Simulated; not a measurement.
# Ge2H7SCl: geometry relaxation (part 1 of 2)

Ge2H7SCl, computed with RKS PBE0/def2-SVP.

The input holds or restrains some coordinates. It belongs to a series of runs on one base structure; here: pulled along the bonds that form and break, towards end B. Figures and captions count atoms from 1; the log counts them from 0 in places.

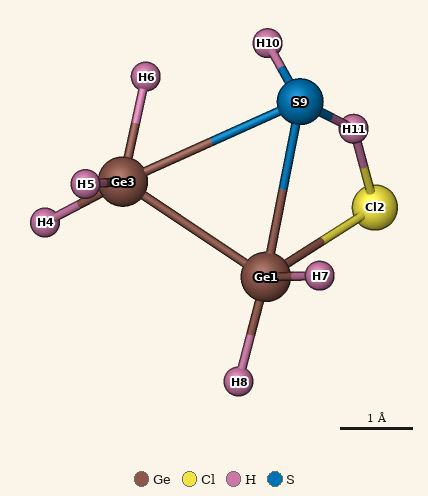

**Figure 1.** The input geometry (ball-and-stick view, seen at a tilt; atoms are numbered from 1 in the order of the input). Sticks mark near contacts. Bond lengths as drawn: Cl–Ge 2.57 Å, Cl–H 1.54 Å, Ge–Ge 2.40 Å, Ge–H 1.55 Å, Ge–S 2.55 to 2.74 Å and H–S 1.40 to 1.59 Å.

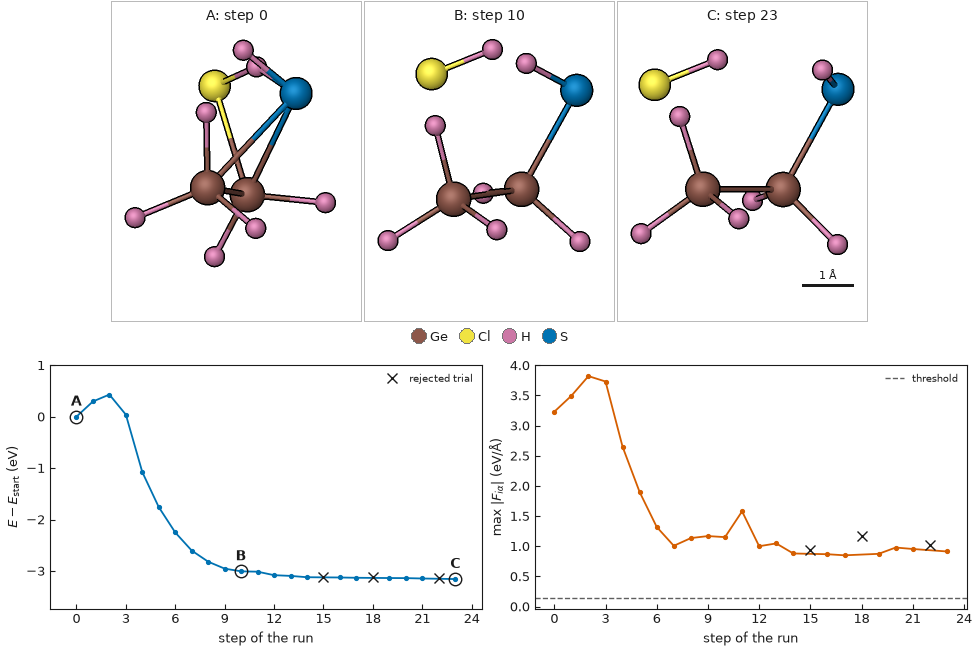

**Figure 2.** Frames of the restrained relaxation (ball-and-stick view, seen at an oblique angle) above the curves, on which the letters mark them (the first geometry is step 0 here and step 1 in the log).

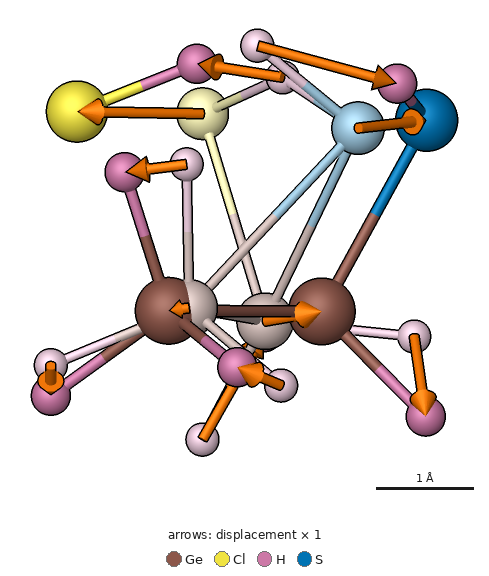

**Figure 3.** Start (faint) and end (solid) with the displacements as orange arrows, at true length (ball-and-stick view, seen at an oblique angle). The two geometries are laid on each other by the best rigid fit. The largest move after the best rigid fit is that of H10, 1.50 Å. Largest moves by element: H 1.50 Å, Cl 1.46 Å, S 1.16 Å, Ge 0.75 Å. Among the contacts that change: Ge3–S9 2.738 → 3.841 Å, S9–H11 1.586 → 2.594 Å, Ge1–Cl2 2.570 → 3.431 Å, Ge1–S9 2.550 → 2.255 Å. Bonds break: Ge1–Cl2 (2.57 → 3.43 Å), S9–H11 (1.59 → 2.59 Å). Among the angles that change: H8–Ge1–S9 176.5° → 105.7°, Ge3–Ge1–S9 67.1° → 110.1°, H7–Ge1–S9 72.9° → 106.8°. The energy falls by 3.158 eV in 23 geometry steps. The largest force component goes from 3.2 to 0.91 eV/Å. The line search rejected the trial steps at points 15, 18, 22 (counted from 0) and went back. (Atoms are counted from 1 in the order of the input.)

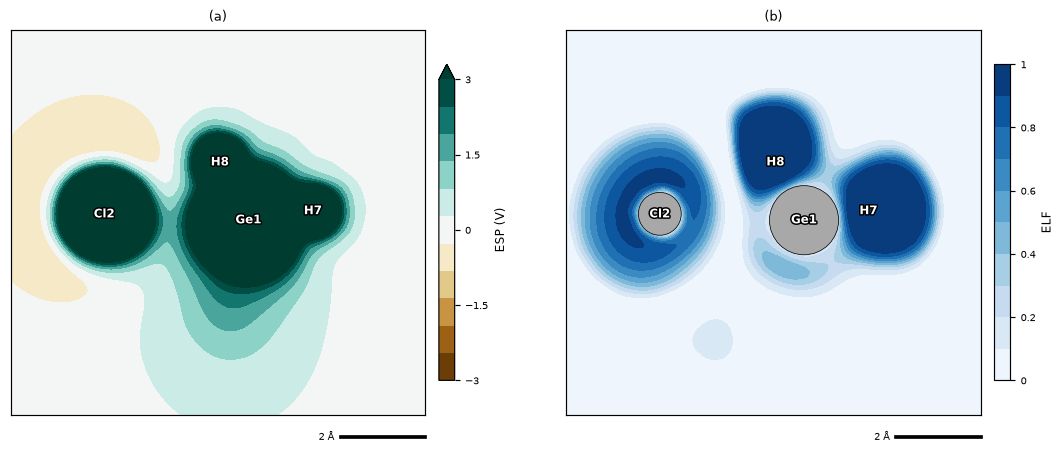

**Figure 4.** (a) electrostatic potential; (b) ELF on the plane of atoms H7, Ge1 and H8. Grey discs, where drawn, cover atomic cores. The section cuts through Ge, Cl and H sites. Ge–H (1.53 Å): the ELF climbs to about 1 towards the hydrogen, as it does in any bond to H.

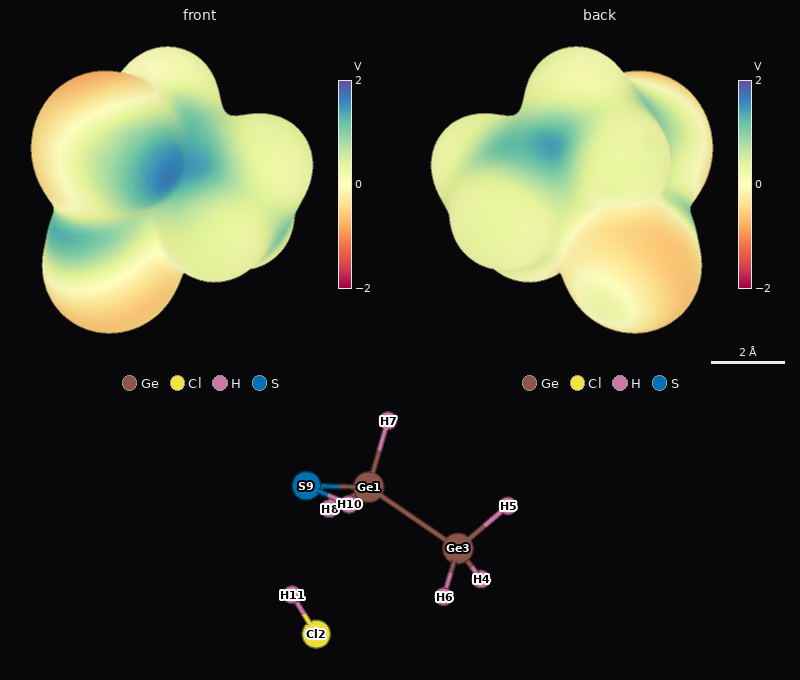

**Figure 5.** The molecular electrostatic potential painted on the density surface at 0.002 e/bohr³, seen face on and from behind; red is negative and blue positive. The bare structure is drawn below in the same view. A positive charge is drawn to the negative regions and a negative charge to the positive ones.

These pictures come from the run below.

### Input file
```yaml
crystal:
  periodic: [false, false, false]
  atoms:
    - { symbol: Ge, position_ang: [0.0, 0.0, 0.0] }
    - { symbol: Cl, position_ang: [0.0, 0.0, 2.57] }
    - { symbol: Ge, position_ang: [2.2632, 0.0, -0.7992] }
    - { symbol: H, position_ang: [2.7487, -1.4611, -0.9782] }
    - { symbol: H, position_ang: [2.3309, 0.7367, -2.1612] }
    - { symbol: H, position_ang: [3.1736, 0.7244, 0.225] }
    - { symbol: H, position_ang: [-0.73, 1.2648, -0.5162] }
    - { symbol: H, position_ang: [-0.73, -1.2648, -0.5162] }
    - { symbol: S, position_ang: [1.3373, 2.0168, 0.8041] }
    - { symbol: H, position_ang: [2.4142, 1.5819, 1.5858] }
    - { symbol: H, position_ang: [0.8048, 1.2137, 2.0643] }
basis:
  gaussian: { orbitals: def2-SVP }
hamiltonian:
  xc: pbe0
relax:
  f_tol: 0.15
  max_steps: 25
  restrain:
    - { distance: [0, 8], at: 2.25, k: 30.0 }
    - { distance: [10, 1], at: 1.37, k: 30.0 }
    - { distance: [0, 1], at: 3.42, k: 30.0 }
    - { distance: [10, 8], at: 2.6, k: 30.0 }
output:
  orbitals: {}
```

Launched with:
```bash
dft run input.yaml --threads 4 --pin off --max-ram 5120MiB --backend cpu --events-out ev --progress --plain --runs-dir out
```

### What the program printed
```
The last accepted step is kept in [file] (removed where the run ends without a failure and the disk answers)
Engine: dft, aarch64-unknown-linux-gnu
Functional definition: PBE0
  parameter a = 0.25
  parameter kappa = 0.804
  parameter beta = 0.06672455060314922
  exchange = (1 - a)*pbe_x(kappa = kappa, mu = beta*pi^2/3) + a*exact_x
  correlation = pbe_c(beta = beta)
1414 factors; integrals over basis functions are off by at most 3.4e-4 eV
mean field evaluation 1: about -136461.5340 eV, gradient 2.2e1 eV
mean field evaluation 2: about -136461.5404 eV, gradient 2.3e1 eV
mean field evaluation 4: about -136462.4431 eV, gradient 8.3e-1 eV
mean field evaluation 8: about -136462.4580 eV, gradient 2.1e-2 eV
mean field evaluation 16: about -136462.4580 eV, gradient 4.4e-5 eV
mean field -136462.45798100 eV, -5014.9028332255 hartree, gradient 4.4e-5 eV, S^2 0.000000; 0 other end points of the search recorded, 0 dependent functions left out
the calculation of the forces begins
reference -136462.45801011 eV, -5014.9028342954 hartree; 52, 52 occupied and 83, 83 virtual orbitals, 1414 factors
relax step   1: F+E_penalty+E_count = -136462.45798100 eV  Δ(F+E_penalty+E_count) = +0.000e0 eV  max|allowed force component| = 3.231e0 eV/Å  E_restraint = 28.04014024 eV  max|allowed force component, restraints' pulls added| = 2.500e1 eV/Å  Δτ_max = 0.0000 Å  (27 SCF iters, accepted)
  distance Ge 0 - S 8 = 2.5500 Å
  distance H 10 - Cl 1 = 1.5416 Å
  distance Ge 0 - Cl 1 = 2.5700 Å
  distance H 10 - S 8 = 1.5864 Å
these checks for a lower state are left out or cut short: starts, cluster_reference, orbital_swaps, neighbouring_geometries, increment
1414 factors; integrals over basis functions are off by at most 3.3e-4 eV
mean field -136462.16229293 eV, -5014.8919668895 hartree, gradient 1.7e-5 eV, S^2 0.000000; 0 other end points of the search recorded, 0 dependent functions left out
[... from here on the field's lines of each further geometry are left out, up to the last ...]
relax step   2: F+E_penalty+E_count = -136462.16229293 eV  Δ(F+E_penalty+E_count) = +2.957e-1 eV  max|allowed force component| = 3.495e0 eV/Å  E_restraint = 12.06991601 eV  max|allowed force component, restraints' pulls added| = 1.726e1 eV/Å  Δτ_max = 0.1949 Å  (35 SCF iters, accepted)
relax step   3: F+E_penalty+E_count = -136462.02791699 eV  Δ(F+E_penalty+E_count) = +1.344e-1 eV  max|allowed force component| = 3.821e0 eV/Å  E_restraint = 3.74712468 eV  max|allowed force component, restraints' pulls added| = 8.763e0 eV/Å  Δτ_max = 0.1947 Å  (31 SCF iters, accepted)
relax step   4: F+E_penalty+E_count = -136462.41800536 eV  Δ(F+E_penalty+E_count) = -3.901e-1 eV  max|allowed force component| = 3.732e0 eV/Å  E_restraint = 0.55645874 eV  max|allowed force component, restraints' pulls added| = 2.643e0 eV/Å  Δτ_max = 0.1943 Å  (32 SCF iters, accepted)
relax step   5: F+E_penalty+E_count = -136463.53701404 eV  Δ(F+E_penalty+E_count) = -1.119e0 eV  max|allowed force component| = 2.649e0 eV/Å  E_restraint = 0.11390348 eV  max|allowed force component, restraints' pulls added| = 1.193e0 eV/Å  Δτ_max = 0.1949 Å  (29 SCF iters, accepted)
relax step   6: F+E_penalty+E_count = -136464.21742640 eV  Δ(F+E_penalty+E_count) = -6.804e-1 eV  max|allowed force component| = 1.897e0 eV/Å  E_restraint = 0.04290565 eV  max|allowed force component, restraints' pulls added| = 1.016e0 eV/Å  Δτ_max = 0.1921 Å  (29 SCF iters, accepted)
relax step   7: F+E_penalty+E_count = -136464.71047728 eV  Δ(F+E_penalty+E_count) = -4.931e-1 eV  max|allowed force component| = 1.319e0 eV/Å  E_restraint = 0.02624933 eV  max|allowed force component, restraints' pulls added| = 6.477e-1 eV/Å  Δτ_max = 0.1949 Å  (28 SCF iters, accepted)
relax step   8: F+E_penalty+E_count = -136465.06230059 eV  Δ(F+E_penalty+E_count) = -3.518e-1 eV  max|allowed force component| = 1.008e0 eV/Å  E_restraint = 0.02449457 eV  max|allowed force component, restraints' pulls added| = 4.296e-1 eV/Å  Δτ_max = 0.1950 Å  (28 SCF iters, accepted)
relax step   9: F+E_penalty+E_count = -136465.27875131 eV  Δ(F+E_penalty+E_count) = -2.165e-1 eV  max|allowed force component| = 1.136e0 eV/Å  E_restraint = 0.02193590 eV  max|allowed force component, restraints' pulls added| = 4.800e-1 eV/Å  Δτ_max = 0.1911 Å  (27 SCF iters, accepted)
relax step  10: F+E_penalty+E_count = -136465.41352998 eV  Δ(F+E_penalty+E_count) = -1.348e-1 eV  max|allowed force component| = 1.169e0 eV/Å  E_restraint = 0.02041431 eV  max|allowed force component, restraints' pulls added| = 3.875e-1 eV/Å  Δτ_max = 0.2000 Å  (27 SCF iters, accepted)
relax step  11: F+E_penalty+E_count = -136465.46635267 eV  Δ(F+E_penalty+E_count) = -5.282e-2 eV  max|allowed force component| = 1.151e0 eV/Å  E_restraint = 0.02003951 eV  max|allowed force component, restraints' pulls added| = 3.799e-1 eV/Å  Δτ_max = 0.1999 Å  (27 SCF iters, accepted)
relax step  12: F+E_penalty+E_count = -136465.47287664 eV  Δ(F+E_penalty+E_count) = -6.524e-3 eV  max|allowed force component| = 1.579e0 eV/Å  E_restraint = 0.01097680 eV  max|allowed force component, restraints' pulls added| = 1.578e0 eV/Å  Δτ_max = 0.1931 Å  (27 SCF iters, accepted)
relax step  13: F+E_penalty+E_count = -136465.54090341 eV  Δ(F+E_penalty+E_count) = -6.803e-2 eV  max|allowed force component| = 1.001e0 eV/Å  E_restraint = 0.02114403 eV  max|allowed force component, restraints' pulls added| = 2.274e-1 eV/Å  Δτ_max = 0.2000 Å  (28 SCF iters, accepted)
relax step  14: F+E_penalty+E_count = -136465.55474954 eV  Δ(F+E_penalty+E_count) = -1.385e-2 eV  max|allowed force component| = 1.047e0 eV/Å  E_restraint = 0.01959333 eV  max|allowed force component, restraints' pulls added| = 4.833e-1 eV/Å  Δτ_max = 0.1970 Å  (27 SCF iters, accepted)
relax step  15: F+E_penalty+E_count = -136465.58069550 eV  Δ(F+E_penalty+E_count) = -2.595e-2 eV  max|allowed force component| = 8.803e-1 eV/Å  E_restraint = 0.01967380 eV  max|allowed force component, restraints' pulls added| = 6.559e-2 eV/Å  Δτ_max = 0.1997 Å  (27 SCF iters, accepted)
relax step  16: F+E_penalty+E_count = -136465.58501898 eV  Δ(F+E_penalty+E_count) = -4.323e-3 eV  max|allowed force component| = 9.331e-1 eV/Å  E_restraint = 0.03975481 eV  max|allowed force component, restraints' pulls added| = 9.129e-1 eV/Å  Δτ_max = 0.1951 Å  (28 SCF iters, rejected (line search))
relax step  17: F+E_penalty+E_count = -136465.58578768 eV  Δ(F+E_penalty+E_count) = -5.092e-3 eV  max|allowed force component| = 8.679e-1 eV/Å  E_restraint = 0.02088787 eV  max|allowed force component, restraints' pulls added| = 2.522e-1 eV/Å  Δτ_max = 0.0953 Å  (27 SCF iters, accepted)
relax step  18: F+E_penalty+E_count = -136465.59139407 eV  Δ(F+E_penalty+E_count) = -5.606e-3 eV  max|allowed force component| = 8.498e-1 eV/Å  E_restraint = 0.02049668 eV  max|allowed force component, restraints' pulls added| = 2.046e-1 eV/Å  Δτ_max = 0.0978 Å  (29 SCF iters, accepted)
relax step  19: F+E_penalty+E_count = -136465.57907490 eV  Δ(F+E_penalty+E_count) = +1.232e-2 eV  max|allowed force component| = 1.170e0 eV/Å  E_restraint = 0.01227051 eV  max|allowed force component, restraints' pulls added| = 7.044e-1 eV/Å  Δτ_max = 0.1465 Å  (27 SCF iters, rejected (line search))
relax step  20: F+E_penalty+E_count = -136465.59642298 eV  Δ(F+E_penalty+E_count) = -5.029e-3 eV  max|allowed force component| = 8.742e-1 eV/Å  E_restraint = 0.01999373 eV  max|allowed force component, restraints' pulls added| = 1.294e-1 eV/Å  Δτ_max = 0.0733 Å  (28 SCF iters, accepted)
relax step  21: F+E_penalty+E_count = -136465.59787962 eV  Δ(F+E_penalty+E_count) = -1.457e-3 eV  max|allowed force component| = 9.787e-1 eV/Å  E_restraint = 0.01641750 eV  max|allowed force component, restraints' pulls added| = 2.467e-1 eV/Å  Δτ_max = 0.0731 Å  (27 SCF iters, accepted)
relax step  22: F+E_penalty+E_count = -136465.60530826 eV  Δ(F+E_penalty+E_count) = -7.429e-3 eV  max|allowed force component| = 9.546e-1 eV/Å  E_restraint = 0.01809616 eV  max|allowed force component, restraints' pulls added| = 2.469e-1 eV/Å  Δτ_max = 0.1085 Å  (29 SCF iters, accepted)
relax step  23: F+E_penalty+E_count = -136465.59920895 eV  Δ(F+E_penalty+E_count) = +6.099e-3 eV  max|allowed force component| = 1.017e0 eV/Å  E_restraint = 0.01747967 eV  max|allowed force component, restraints' pulls added| = 8.212e-1 eV/Å  Δτ_max = 0.1643 Å  (28 SCF iters, rejected (line search))
the calculation of the forces begins
reference -136465.61636179 eV, -5015.0189015787 hartree; 52, 52 occupied and 83, 83 virtual orbitals, 1415 factors
relax step  24: F+E_penalty+E_count = -136465.61633194 eV  Δ(F+E_penalty+E_count) = -1.102e-2 eV  max|allowed force component| = 9.135e-1 eV/Å  E_restraint = 0.01950456 eV  max|allowed force component, restraints' pulls added| = 9.974e-2 eV/Å  Δτ_max = 0.0822 Å  (29 SCF iters, accepted)
  distance Ge 0 - S 8 = 2.2551 Å
  distance H 10 - Cl 1 = 1.3365 Å
  distance Ge 0 - Cl 1 = 3.4311 Å
  distance H 10 - S 8 = 2.5945 Å
1415 factors; integrals over basis functions are off by at most 3.9e-4 eV
mean field evaluation 192: about -136465.6163 eV, gradient 4.2e-4 eV
mean field -136465.61633194 eV, -5015.0189004816 hartree, gradient 8.9e-6 eV, S^2 0.000000; 1 other end points of the search recorded, 0 dependent functions left out
the calculation of the forces begins
reference -136465.61636179 eV, -5015.0189015787 hartree; 52, 52 occupied and 83, 83 virtual orbitals, 1415 factors
Total energy: -136465.61636179 eV, -5015.0189015787 hartree
Atom 0 at     0.168697     0.698678    -0.299422 Å, force    -0.081226     0.042901    -0.355759 eV/Å
Atom 1 at     1.056743    -0.904478     2.601230 Å, force    -0.136892     0.913521     0.271893 eV/Å
Atom 2 at     2.363340    -0.228976    -0.766489 Å, force     0.002159    -0.014865     0.011106 eV/Å
Atom 3 at     2.263305    -1.743165    -1.013804 Å, force    -0.001132     0.000365     0.013854 eV/Å
Atom 4 at     2.905633     0.450574    -2.040050 Å, force    -0.003625    -0.007826    -0.001262 eV/Å
Atom 5 at     3.329196     0.052149     0.394184 Å, force    -0.002803     0.010907     0.003222 eV/Å
Atom 6 at    -0.458012     1.240117    -1.604216 Å, force    -0.001035     0.001684     0.002541 eV/Å
Atom 7 at    -0.834968    -0.259981     0.355017 Å, force     0.006429     0.012589    -0.004179 eV/Å
Atom 8 at     0.349535     2.449234     1.110647 Å, force     0.129191    -0.058887     0.232641 eV/Å
Atom 9 at     1.671266     2.652238     0.895681 Å, force    -0.099736    -0.010550    -0.006297 eV/Å
Atom 10 at     0.797964     0.406010     2.645422 Å, force     0.188669    -0.889837    -0.167759 eV/Å
Dipole moment:     0.149408     0.062895    -0.183058 e Å
```

### Trajectory as extended XYZ (Å, eV, eV/Å), 20 of the 24 frames kept, from step=1 to step=24
```
11
Properties=species:S:1:pos:R:3:forces:R:3 step=1 energy=-136462.45798
Ge    0.0000    0.0000    0.0000    0.4862  -0.2718  -0.5939
Cl    0.0000    0.0000    2.5700   -0.8066  -1.4019  -0.5703
Ge    2.2632    0.0000   -0.7992    0.9457  -1.1819  -0.3847
H     2.7487   -1.4611   -0.9782    0.1699  -0.1644  -0.3103
H     2.3309    0.7367   -2.1612   -0.1408  -0.0100   0.1589
H     3.1736    0.7244    0.2250    0.4769  -1.0007  -0.8157
H    -0.7300    1.2648   -0.5162   -0.3252  -0.2738   0.2141
H    -0.7300   -1.2648   -0.5162   -0.6061  -0.3317   0.8405
S     1.3373    2.0168    0.8041    0.8514   2.8655   3.2313
H     2.4142    1.5819    1.5858   -0.6064   0.7414  -0.9215
H     0.8048    1.2137    2.0643   -0.4450   1.0294  -0.8484
```

A run of the PBE0/def2-SVP relaxation behind this (11 atoms in its input) took 80 s of wall time on 4 threads of Arm Neoverse V1, with a peak memory of 0.42 GiB. The host was shared, so the time is rough. The program was a development build.
